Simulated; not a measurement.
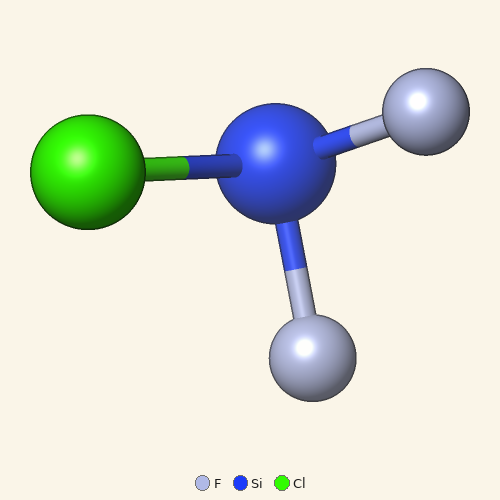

Charge −1, singlet. The computed structure is the end point of a PBE0-D4/def2-TZVPD optimisation. No frequency run is at hand to confirm it as a minimum. Method: RKS PBE0-D4/def2-TZVPPD.

> Estimate the HOMO energy (Kohn–Sham orbital).

−1.28 eV.

Time and hardware: the PBE0-D4/def2-TZVPPD run behind this (4 atoms in its input) took 2.7 s (wall time) on 2 threads of Arm Neoverse V1. The host was shared, and the program was a development build.
